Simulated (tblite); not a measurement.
Run report: C$_{2}$H$_{9}$N$_{2}$Si$_{2}$, geometry relaxation (part 1 of 2)

- system: C$_{2}$H$_{9}$N$_{2}$Si$_{2}$, multiplicity 2
- method: GFN2-xTB geometry optimisation, gas phase (tblite 0.8.0)

It belongs to a series of runs on one base structure; here: H added to sp C.

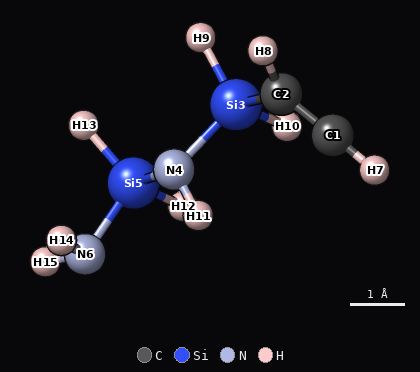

**Figure 1.** The structure as given in the input (ball-and-stick view, seen at a tilt; atoms are numbered from 1 in the order of the input).

Input:
```
{"job": {"kind": "relax", "xc": "GFN2-xTB", "basis": "xTB"}, "charge": 0, "multiplicity": 2}
C      2.853400    -1.158300    -1.033700
C      2.475500    -0.699100     0.119900
Si     1.139600     0.494300     0.298600
N     -0.343400    -0.326600     0.237300
Si    -1.604600     0.762700     0.337500
N     -2.851800    -0.344400     0.071800
H      3.145800    -1.529100    -1.988700
H      2.958000    -1.046500     1.043700
H      1.253400     1.203300     1.591000
H      1.173300     1.469700    -0.816300
H     -0.420400    -0.820100    -0.643800
H     -1.608000     1.728300    -0.778200
H     -1.769400     1.315600     1.696000
H     -2.676200    -1.121700     0.705700
H     -3.729800     0.079900     0.367600
```

The first line tells a small driver script what to run in tblite; the rest is the geometry in Å.

Launch command:
```bash
OMP_NUM_THREADS=1 python <driver script> task.json out
```

What the program printed:
```
step      E/eV     max force
  0    -491.54692    3.170
  1    -491.76362    1.837
  2    -491.81190    1.651
  3    -491.87802    0.623
  4    -492.01134    1.082
  5    -492.10979    1.194
  6    -492.17880    0.776
  7    -492.23845    0.533
  8    -492.29117    0.706
  9    -492.34057    0.750
 10    -492.37618    0.503
 11    -492.41085    0.414
 12    -492.44519    0.543
 13    -492.47424    0.629
 14    -492.49093    0.438
 15    -492.50171    0.306
 16    -492.50964    0.294
 17    -492.51747    0.351
 18    -492.52661    0.254
 19    -492.53053    0.164
 20    -492.53483    0.214
 21    -492.53900    0.170
 22    -492.54288    0.159
 23    -492.54617    0.141
 24    -492.54884    0.135
 25    -492.55088    0.112
 26    -492.55249    0.096
 27    -492.55385    0.109
 28    -492.55539    0.113
 29    -492.55721    0.108
 30    -492.55890    0.078
 31    -492.56004    0.063
 32    -492.56084    0.065
 33    -492.56163    0.083
 34    -492.56265    0.090
 35    -492.56394    0.091
 36    -492.56527    0.110
 37    -492.56628    0.097
 38    -492.56702    0.088
 39    -492.56767    0.066
 40    -492.56827    0.073
 41    -492.56890    0.104
 42    -492.56955    0.063
 43    -492.57009    0.058
 44    -492.57050    0.055
 45    -492.57086    0.071
 46    -492.57128    0.080
 47    -492.57176    0.058
 48    -492.57214    0.039
 49    -492.57234    0.028
 50    -492.57248    0.031
 51    -492.57271    0.038
 52    -492.57308    0.048
 53    -492.57354    0.052
 54    -492.57393    0.040
 55    -492.57421    0.039
 56    -492.57445    0.041
 57    -492.57473    0.039
 58    -492.57497    0.030
 59    -492.57509    0.019
 60    -492.57513    0.016
 61    -492.57516    0.013
 62    -492.57521    0.022
 63    -492.57527    0.023
 64    -492.57532    0.017
 65    -492.57536    0.016
 66    -492.57539    0.013
 67    -492.57543    0.021
 68    -492.57547    0.018
 69    -492.57550    0.012
 70    -492.57552    0.011
 71    -492.57554    0.014
 72    -492.57558    0.027
 73    -492.57566    0.034
 74    -492.57574    0.028
 75    -492.57578    0.011
 76    -492.57579    0.009
```

Trajectory as extended XYZ (Å, eV, eV/Å), 32 of the 77 frames kept, from step=0 to step=76:
```
15
Properties=species:S:1:pos:R:3:forces:R:3 step=0 energy=-491.54692
C     2.8534   -1.1583   -1.0337   -0.0070  -0.0260   0.3280
C     2.4755   -0.6991    0.1199    2.1760  -2.0610  -1.0320
Si    1.1396    0.4943    0.2986   -0.2410   2.3980   0.3710
N    -0.3434   -0.3266    0.2373    1.1900  -1.1890  -0.3980
Si   -1.6046    0.7627    0.3375   -1.1800   2.1100   0.2460
N    -2.8518   -0.3444    0.0718   -1.7430  -0.5370   0.5700
H     3.1458   -1.5291   -1.9887   -0.1800   0.2540   0.4790
H     2.9580   -1.0465    1.0437   -0.0330   0.0510  -0.0890
H     1.2534    1.2033    1.5910   -0.1060  -0.1400  -0.2180
H     1.1733    1.4697   -0.8163    0.1840  -0.0080   0.2040
H    -0.4204   -0.8201   -0.6438   -0.0040  -0.4310   0.2450
H    -1.6080    1.7283   -0.7782   -0.1160   0.0290   0.3540
H    -1.7694    1.3156    1.6960    0.4400   0.1970  -0.2470
H    -2.6762   -1.1217    0.7057   -0.3710  -0.1500  -0.3780
H    -3.7298    0.0799    0.3676   -0.0100  -0.4990  -0.4350
15
Properties=species:S:1:pos:R:3:forces:R:3 step=2 energy=-491.81190
C     2.8625   -1.1703   -1.0503   -0.2680   0.3670   1.5870
C     2.5175   -0.7361    0.1142    0.3010  -0.2500  -1.1370
Si    1.1444    0.5472    0.3055    0.5420  -0.0920  -0.1360
N    -0.3227   -0.3416    0.2335   -0.0880   0.6360  -0.0430
Si   -1.6319    0.7977    0.3409   -0.1160  -0.5280  -0.0750
N    -2.8837   -0.3533    0.0837   -0.0980   0.1670   0.1020
H     3.1404   -1.5218   -1.9751    0.2030  -0.2690  -0.8430
H     2.9593   -1.0471    1.0443    0.2570  -0.2260   0.2970
H     1.2503    1.2017    1.5888   -0.0570   0.1680   0.2680
H     1.1796    1.4730   -0.8127    0.2120   0.3410  -0.1190
H    -0.4202   -0.8367   -0.6419    0.0860  -0.3590   0.1730
H    -1.6121    1.7324   -0.7700   -0.1580   0.2720   0.0690
H    -1.7560    1.3239    1.6917    0.3330   0.3320   0.0430
H    -2.6879   -1.1298    0.6970   -0.3360  -0.3490  -0.1060
H    -3.7440    0.0688    0.3588   -0.8130  -0.2110  -0.0800
15
Properties=species:S:1:pos:R:3:forces:R:3 step=5 energy=-492.10979
C     2.9052   -1.2182   -1.0399    0.6090  -0.6520  -0.7930
C     2.5828   -0.7682    0.0974   -0.2930   0.5440   0.8730
Si    1.2271    0.5965    0.2959   -0.4590  -0.4780  -0.0240
N    -0.2971   -0.2615    0.2058    0.2580   0.0410  -0.5570
Si   -1.6822    0.7754    0.3372    0.2000   0.2770   0.1330
N    -2.9595   -0.3490    0.1245   -0.4320  -0.0730   0.1880
H     3.1435   -1.5284   -2.0261   -0.2100   0.1900   0.3190
H     2.9937   -1.0797    1.0734   -0.0460  -0.0440  -0.4310
H     1.2383    1.2248    1.6245    0.0830  -0.0480  -0.1990
H     1.2278    1.5360   -0.8264    0.3030   0.1570   0.0720
H    -0.4012   -0.9083   -0.5921    0.2610   0.4140   0.8030
H    -1.6480    1.7794   -0.7418   -0.2800  -0.0690   0.2080
H    -1.6805    1.3887    1.6855    0.1310  -0.0030  -0.2900
H    -2.7670   -1.1908    0.6599   -0.4010   0.0930  -0.2020
H    -3.8872    0.0113    0.3305    0.2760  -0.3490  -0.1000
15
Properties=species:S:1:pos:R:3:forces:R:3 step=7 energy=-492.23845
C     2.9558   -1.2699   -1.0309    0.3710  -0.2630   0.2680
C     2.6121   -0.7671    0.0980   -0.1020   0.0450  -0.2120
Si    1.2544    0.6021    0.2870   -0.1940   0.0620  -0.0560
N    -0.2748   -0.2033    0.1666   -0.2100   0.1370   0.1190
Si   -1.7047    0.7701    0.3412   -0.0680   0.1360   0.0460
N    -3.0149   -0.3468    0.1573    0.2440   0.1170  -0.0040
H     3.1349   -1.5239   -2.0481   -0.2820   0.2860   0.3500
H     3.0139   -1.1032    1.0670   -0.0880   0.0630  -0.3930
H     1.2368    1.2348    1.6313    0.1500  -0.1660  -0.3990
H     1.2775    1.5822   -0.8272    0.3110  -0.0800   0.2870
H    -0.3739   -0.9334   -0.5226    0.1540  -0.0280   0.1230
H    -1.6887    1.8038   -0.7125   -0.3090  -0.1490   0.1240
H    -1.6267    1.4277    1.6647    0.0130  -0.1150  -0.1880
H    -2.8404   -1.2245    0.6265   -0.2340  -0.0030  -0.0600
H    -3.9656   -0.0407    0.3101    0.2440  -0.0410  -0.0040
15
Properties=species:S:1:pos:R:3:forces:R:3 step=10 energy=-492.37618
C     3.0596   -1.3591   -0.9818    0.0710   0.0210   0.3730
C     2.6229   -0.7592    0.0717    0.0120  -0.3130  -0.3940
Si    1.2640    0.6079    0.2656    0.1630   0.0660  -0.1830
N    -0.2804   -0.1318    0.1313   -0.0640  -0.0420   0.2360
Si   -1.7364    0.7774    0.3499   -0.1680  -0.1300  -0.0670
N    -3.0446   -0.3378    0.1930    0.1590  -0.1090  -0.0970
H     3.0855   -1.4783   -2.0343   -0.2350   0.2600  -0.0750
H     3.0220   -1.1159    1.0156   -0.1090   0.2170   0.2330
H     1.2588    1.2255    1.5910    0.1990  -0.0220   0.0250
H     1.3737    1.6225   -0.7927    0.2120   0.0080   0.0320
H    -0.3268   -0.9603   -0.4235   -0.1330  -0.3050  -0.1740
H    -1.7773    1.8130   -0.6719   -0.3020   0.0660  -0.2270
H    -1.5700    1.4553    1.6268   -0.0670   0.0140   0.3030
H    -2.9423   -1.2586    0.5819    0.2390  -0.1500   0.0560
H    -4.0132   -0.0925    0.2858    0.0240   0.4200  -0.0400
15
Properties=species:S:1:pos:R:3:forces:R:3 step=12 energy=-492.44519
C     3.0933   -1.3801   -0.9572    0.1590  -0.2290  -0.4600
C     2.6042   -0.7695    0.0515   -0.0860   0.0280   0.5350
Si    1.2553    0.6028    0.2481    0.0040  -0.3000  -0.0180
N    -0.2960   -0.1421    0.1474    0.2640  -0.1240   0.0030
Si   -1.7441    0.7819    0.3494    0.1760   0.0330   0.0210
N    -3.0214   -0.3461    0.1837   -0.2070  -0.1660  -0.1350
H     3.0459   -1.4362   -2.0147   -0.1300   0.1410  -0.2180
H     3.0026   -1.0896    1.0076   -0.1350   0.2010   0.3240
H     1.2873    1.2123    1.5674    0.1680   0.0350   0.1880
H     1.4083    1.6166   -0.7751    0.1580   0.2510  -0.2940
H    -0.3293   -0.9713   -0.4210   -0.2000  -0.0350  -0.0030
H    -1.8209    1.8053   -0.6860   -0.2360   0.0480  -0.1430
H    -1.5816    1.4438    1.6408   -0.0630   0.0230   0.1710
H    -2.9303   -1.2630    0.5838    0.1640  -0.1170   0.0640
H    -3.9775   -0.0568    0.2825   -0.0360   0.2120  -0.0350
15
Properties=species:S:1:pos:R:3:forces:R:3 step=15 energy=-492.50171
C     3.1116   -1.3944   -0.9545   -0.2000   0.1270  -0.1930
C     2.5960   -0.7918    0.0584    0.1720  -0.0920   0.0680
Si    1.2572    0.5865    0.2345    0.0860   0.0500  -0.0460
N    -0.2914   -0.1659    0.1647    0.0200  -0.0350  -0.1660
Si   -1.7363    0.7824    0.3490    0.0640  -0.0380   0.0150
N    -3.0124   -0.3612    0.1614    0.0580   0.0520   0.0000
H     3.0087   -1.3953   -2.0224   -0.0440   0.0710   0.1680
H     2.9758   -1.0515    1.0390   -0.0220  -0.0090   0.1560
H     1.3238    1.2031    1.5652    0.1040  -0.0690  -0.0560
H     1.4417    1.6269   -0.7875    0.0490  -0.0560  -0.0320
H    -0.3558   -0.9824   -0.4303   -0.0910   0.1590   0.1410
H    -1.8694    1.7994   -0.7089   -0.0970  -0.1340   0.1170
H    -1.6010    1.4336    1.6661   -0.0410  -0.0660  -0.1360
H    -2.9026   -1.2695    0.5937   -0.1130   0.1970  -0.0460
H    -3.9504   -0.0118    0.2799    0.0540  -0.1580   0.0090
15
Properties=species:S:1:pos:R:3:forces:R:3 step=17 energy=-492.51747
C     3.1090   -1.3966   -0.9620   -0.2070   0.1890   0.2120
C     2.6104   -0.8028    0.0681    0.0680  -0.0170  -0.1650
Si    1.2686    0.5859    0.2285    0.1300   0.0990  -0.0920
N    -0.2827   -0.1615    0.1560   -0.0400   0.1810   0.0010
Si   -1.7317    0.7780    0.3501   -0.0580  -0.0340  -0.0270
N    -3.0156   -0.3594    0.1584    0.1520   0.0890  -0.0290
H     2.9966   -1.3817   -2.0258   -0.0600   0.0720   0.1000
H     2.9708   -1.0464    1.0598    0.0570  -0.1030   0.0350
H     1.3389    1.1985    1.5648    0.0900  -0.0810  -0.1140
H     1.4585    1.6343   -0.7968    0.0250  -0.1700   0.0740
H    -0.3671   -0.9823   -0.4187   -0.0240  -0.0600  -0.0270
H    -1.8919    1.7932   -0.7028   -0.0600  -0.1050   0.0800
H    -1.6009    1.4329    1.6611   -0.0200  -0.0520  -0.0620
H    -2.9126   -1.2649    0.5901   -0.0530   0.0430   0.0120
H    -3.9547   -0.0191    0.2775   -0.0010  -0.0510   0.0020
15
Properties=species:S:1:pos:R:3:forces:R:3 step=20 energy=-492.53483
C     3.1024   -1.3952   -0.9547   -0.0290   0.0060  -0.0360
C     2.6196   -0.8067    0.0789   -0.0770   0.1060   0.1690
Si    1.2872    0.5848    0.2096   -0.0230  -0.0320   0.0490
N    -0.2759   -0.1412    0.1424    0.0350  -0.0060  -0.0820
Si   -1.7307    0.7759    0.3503   -0.0300   0.0240   0.0070
N    -3.0074   -0.3566    0.1497   -0.1030  -0.1100  -0.0150
H     2.9628   -1.3445   -2.0126   -0.0290   0.0290   0.0080
H     2.9665   -1.0473    1.0773    0.0740  -0.1230  -0.0400
H     1.3765    1.1807    1.5444    0.0670   0.0070   0.0190
H     1.4945    1.6262   -0.7986    0.0300  -0.0190  -0.1080
H    -0.3793   -0.9854   -0.3987    0.0540   0.0300   0.0100
H    -1.9402    1.7750   -0.6925   -0.0250   0.0760  -0.0820
H    -1.6043    1.4250    1.6538    0.0120   0.0270   0.1010
H    -2.9277   -1.2591    0.5875    0.0660  -0.0750   0.0440
H    -3.9484   -0.0235    0.2716   -0.0240   0.0600  -0.0450
15
Properties=species:S:1:pos:R:3:forces:R:3 step=22 energy=-492.54288
C     3.0875   -1.3856   -0.9479    0.0370  -0.0510  -0.0950
C     2.6187   -0.8002    0.0946    0.0140  -0.0520   0.0890
Si    1.2976    0.5840    0.2035   -0.1380   0.0210   0.0770
N    -0.2709   -0.1292    0.1298   -0.0550  -0.0330  -0.0750
Si   -1.7336    0.7757    0.3497   -0.0340   0.0050   0.0130
N    -3.0087   -0.3637    0.1426   -0.0470  -0.0490   0.0440
H     2.9448   -1.3247   -2.0051   -0.0370   0.0360   0.0200
H     2.9729   -1.0617    1.0842    0.0470  -0.0780  -0.0020
H     1.4018    1.1718    1.5356    0.0400   0.0750   0.1010
H     1.5120    1.6154   -0.8090    0.0330   0.0240  -0.1400
H    -0.3817   -0.9854   -0.3924    0.0880   0.0680   0.0210
H    -1.9639    1.7711   -0.6945   -0.0020   0.0690  -0.0470
H    -1.6066    1.4221    1.6598    0.0030  -0.0080   0.0180
H    -2.9268   -1.2621    0.5921    0.0180  -0.0090   0.0160
H    -3.9476   -0.0195    0.2653    0.0340  -0.0180  -0.0420
15
Properties=species:S:1:pos:R:3:forces:R:3 step=25 energy=-492.55088
C     3.0786   -1.3829   -0.9441    0.0060   0.0020   0.0020
C     2.6248   -0.8026    0.1101   -0.0180  -0.0950  -0.0570
Si    1.3003    0.5919    0.2053    0.0210   0.0230   0.0180
N    -0.2727   -0.1093    0.1077   -0.0330   0.0580   0.0300
Si   -1.7465    0.7758    0.3489   -0.0110   0.0280  -0.0350
N    -3.0180   -0.3727    0.1463    0.0830   0.0410   0.0310
H     2.9261   -1.3051   -1.9982   -0.0390   0.0360  -0.0080
H     2.9897   -1.0906    1.0884   -0.0160   0.0080   0.0210
H     1.4264    1.1755    1.5405   -0.0040   0.0780   0.0380
H     1.5343    1.6088   -0.8312   -0.0030  -0.0780   0.0120
H    -0.3684   -0.9842   -0.3801    0.0360  -0.0020  -0.0360
H    -1.9864    1.7783   -0.6955    0.0020  -0.0150   0.0410
H    -1.6007    1.4234    1.6629   -0.0330  -0.0520  -0.0620
H    -2.9342   -1.2718    0.5948   -0.0120   0.0200   0.0190
H    -3.9578   -0.0265    0.2524    0.0220  -0.0510  -0.0160
15
Properties=species:S:1:pos:R:3:forces:R:3 step=27 energy=-492.55385
C     3.0766   -1.3825   -0.9443    0.0020  -0.0060   0.0130
C     2.6236   -0.8112    0.1143   -0.0670  -0.0020   0.0060
Si    1.2994    0.5946    0.2078    0.0960  -0.0290   0.0420
N    -0.2762   -0.1012    0.1021    0.0790   0.0370   0.0310
Si   -1.7503    0.7788    0.3464    0.0310   0.0120  -0.0290
N    -3.0135   -0.3744    0.1484    0.0080  -0.0060  -0.0030
H     2.9129   -1.2915   -1.9947   -0.0320   0.0230  -0.0530
H     2.9924   -1.0985    1.0921   -0.0370   0.0110  -0.0070
H     1.4383    1.1820    1.5442   -0.0270   0.0510  -0.0310
H     1.5438    1.5992   -0.8399   -0.0140  -0.0800   0.0430
H    -0.3617   -0.9812   -0.3789    0.0010   0.0120  -0.0290
H    -1.9970    1.7786   -0.6947   -0.0040   0.0230   0.0070
H    -1.6041    1.4174    1.6604   -0.0260  -0.0070  -0.0050
H    -2.9347   -1.2720    0.5987    0.0170  -0.0070   0.0340
H    -3.9537   -0.0302    0.2464   -0.0260  -0.0320  -0.0190
15
Properties=species:S:1:pos:R:3:forces:R:3 step=29 energy=-492.55721
C     3.0693   -1.3780   -0.9453    0.0000  -0.0340  -0.0240
C     2.6152   -0.8215    0.1204   -0.0230   0.0510   0.0440
Si    1.3039    0.5940    0.2154    0.0580  -0.0470   0.0460
N    -0.2744   -0.0939    0.1003    0.1050  -0.0230   0.0140
Si   -1.7495    0.7829    0.3409    0.0490  -0.0400   0.0050
N    -3.0043   -0.3770    0.1483   -0.0650  -0.0500  -0.0240
H     2.8965   -1.2753   -1.9943   -0.0250   0.0140  -0.0150
H     2.9907   -1.1053    1.0972   -0.0460  -0.0190  -0.0350
H     1.4491    1.1941    1.5465   -0.0370   0.0350  -0.0530
H     1.5487    1.5782   -0.8473    0.0080  -0.0200   0.0230
H    -0.3564   -0.9734   -0.3850   -0.0060   0.0560   0.0030
H    -2.0053    1.7796   -0.6956   -0.0050   0.0690  -0.0380
H    -1.6145    1.4072    1.6588   -0.0030   0.0480   0.0470
H    -2.9280   -1.2695    0.6087    0.0330  -0.0120   0.0320
H    -3.9456   -0.0341    0.2394   -0.0420  -0.0290  -0.0250
15
Properties=species:S:1:pos:R:3:forces:R:3 step=32 energy=-492.56084
C     3.0590   -1.3755   -0.9475   -0.0260  -0.0250  -0.0270
C     2.6088   -0.8288    0.1264    0.0600   0.0110  -0.0210
Si    1.3159    0.5928    0.2283   -0.0280   0.0100  -0.0330
N    -0.2642   -0.0848    0.0996   -0.0360  -0.0250   0.0450
Si   -1.7472    0.7827    0.3352   -0.0180  -0.0090   0.0200
N    -3.0025   -0.3834    0.1487    0.0140  -0.0110  -0.0210
H     2.8805   -1.2611   -1.9961   -0.0150   0.0100   0.0410
H     2.9876   -1.1202    1.0982   -0.0290  -0.0480   0.0000
H     1.4524    1.2145    1.5472   -0.0190   0.0290  -0.0130
H     1.5533    1.5551   -0.8528    0.0470   0.0370   0.0060
H    -0.3474   -0.9605   -0.3911    0.0080   0.0210  -0.0080
H    -2.0096    1.7895   -0.6973    0.0140  -0.0140   0.0200
H    -1.6223    1.4042    1.6592    0.0020   0.0290  -0.0050
H    -2.9208   -1.2696    0.6217    0.0180   0.0130   0.0150
H    -3.9479   -0.0469    0.2285    0.0080  -0.0280  -0.0190
15
Properties=species:S:1:pos:R:3:forces:R:3 step=34 energy=-492.56265
C     3.0553   -1.3806   -0.9494   -0.0340   0.0020   0.0350
C     2.6134   -0.8304    0.1263    0.0080  -0.0030  -0.0200
Si    1.3205    0.5934    0.2303   -0.0130   0.0290  -0.0390
N    -0.2610   -0.0815    0.1030   -0.0610   0.0160   0.0640
Si   -1.7487    0.7811    0.3353   -0.0410   0.0380   0.0130
N    -3.0037   -0.3880    0.1476    0.0670   0.0130  -0.0090
H     2.8705   -1.2527   -1.9936   -0.0090   0.0040  -0.0340
H     2.9829   -1.1318    1.0973   -0.0050  -0.0430   0.0270
H     1.4517    1.2261    1.5443   -0.0110   0.0130  -0.0090
H     1.5638    1.5514   -0.8534    0.0430   0.0360  -0.0010
H    -0.3421   -0.9541   -0.3910   -0.0010  -0.0330  -0.0370
H    -2.0133    1.7942   -0.6954    0.0240  -0.0680   0.0520
H    -1.6228    1.4087    1.6591   -0.0070   0.0000  -0.0360
H    -2.9189   -1.2704    0.6275    0.0130   0.0100   0.0100
H    -3.9519   -0.0573    0.2204    0.0260  -0.0150  -0.0170
15
Properties=species:S:1:pos:R:3:forces:R:3 step=37 energy=-492.56628
C     3.0353   -1.3856   -0.9529   -0.0170   0.0220   0.0600
C     2.6147   -0.8358    0.1316   -0.0910  -0.0250   0.0230
Si    1.3247    0.5947    0.2329    0.0070   0.0400   0.0040
N    -0.2603   -0.0798    0.1221    0.0300   0.0100   0.0020
Si   -1.7511    0.7835    0.3368    0.0220  -0.0030   0.0270
N    -2.9895   -0.4000    0.1387    0.0240  -0.0020   0.0220
H     2.8406   -1.2263   -1.9903    0.0080  -0.0100  -0.0750
H     2.9668   -1.1614    1.1014    0.0140  -0.0160   0.0020
H     1.4544    1.2545    1.5343   -0.0130  -0.0190  -0.0120
H     1.5907    1.5373   -0.8585    0.0150   0.0370  -0.0230
H    -0.3344   -0.9358   -0.4043   -0.0290  -0.0020  -0.0030
H    -2.0189    1.7927   -0.6907    0.0160  -0.0210  -0.0080
H    -1.6363    1.4109    1.6581    0.0000   0.0190   0.0100
H    -2.9000   -1.2648    0.6491    0.0000  -0.0130  -0.0050
H    -3.9410   -0.0760    0.1999    0.0150  -0.0190  -0.0250
```

The GFN2-xTB geometry optimisation behind this (15 atoms in its input) took 0.49 s of wall time on one thread of Arm Neoverse V1, with a peak memory of 0.18 GiB. The host was shared with other jobs, which can slow a run.
